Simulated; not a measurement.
**BFO (SMILES O=BF): density, localisation and related maps**

Input

```
crystal:
  periodic: [false, false, false]
  atoms:
    - {symbol: B, position_ang: [0.000000, 0.000000, -0.025844]}
    - {symbol: F, position_ang: [0.000000, 0.000000, 1.256832]}
    - {symbol: O, position_ang: [0.000000, 0.000000, -1.230988]}
basis:
  gaussian:
    orbitals: def2-TZVPD
hamiltonian:
  xc: pbe0
output: {forces: true, orbitals: {seedname: orbitals}}
```

Run with:

```sh
dft run input.yaml --threads 1 --pin off --max-ram 2610MiB --events-out events.jsonl --progress --plain --runs-dir runs
```

Geometry: PBE0-D3(BJ)/def2-SVP.

The calculation used isolated molecule in a Gaussian basis; Kohn-Sham density functional theory, functional PBE0.

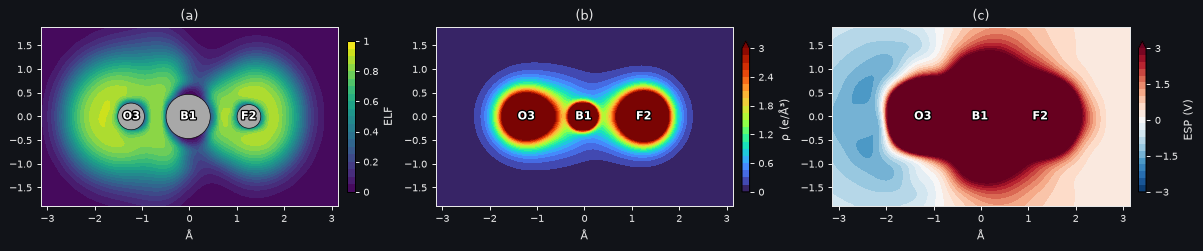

Figure 1. (a) ELF; (b) electron density; (c) electrostatic potential on a plane that holds the molecular axis. Grey discs cover the atomic cores in the ELF map.

Question: Interpret the plot.

Answer:
- The section cuts through B, F and O sites.
- B–O (1.21 Å): ρ at the midpoint is about 3 e/Å³; the ELF peaks at about 0.80 between the atoms (a short, strongly polar bond).
- B–F (1.28 Å): the density is about 2.5 e/Å³ at the midpoint; the ELF peaks at about 0.85 between the atoms, as expected for a short, strongly polar bond.
- The ELF also peaks beside F2 and O3, away from the bonds: lone-pair regions.
- In this plane, outside the dense part of the molecule, the potential is most negative (−1.7 V) near O3.

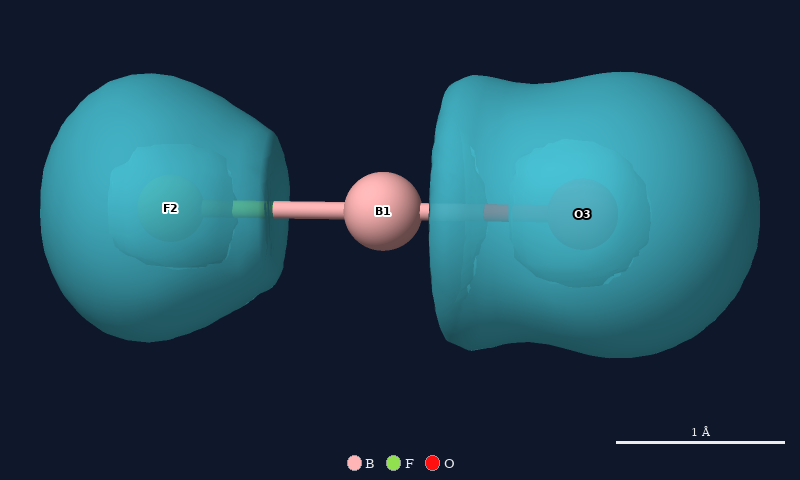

Figure 2. Isosurface of the electron localisation function at 0.75 (cyan), seen from one side. Core shells and regions of very low density are left out.

Question: What do the ELF domains correspond to?

Answer: The ELF exceeds this value in one region on F in which the atom's valence shell and bonds are merged and one region on O in which the atom's valence shell and bonds are merged.

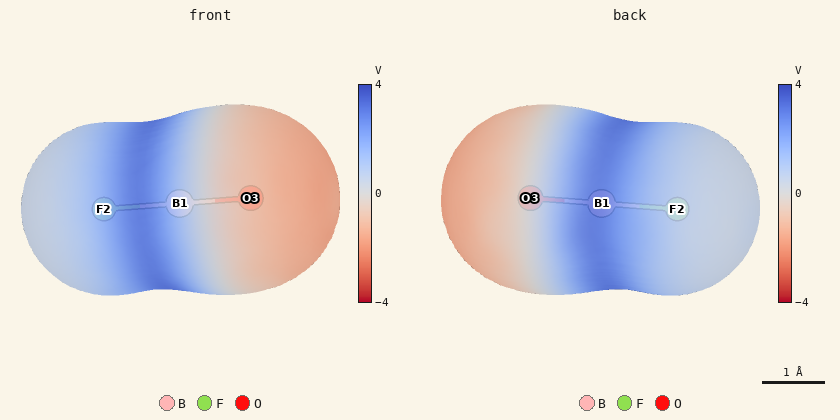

Figure 3. The electrostatic potential painted on the density surface at 0.004 e/bohr³, seen from the front and from behind; red is negative and blue positive.

Question: Describe the electrostatic potential map.

Answer: The most negative region (about −1.7 V) lies over O3, the most positive (about +3.1 V) over B1. O3 is a likely acceptor of a hydrogen bond.

Question: What dipole moment does the calculation give?

Answer: Its dipole moment is 2.17 D.

The run behind this (3 atoms in its input) took 1.9 s (wall time) on one thread of Arm Neoverse V1. The host was shared with other jobs. The program was a development build.
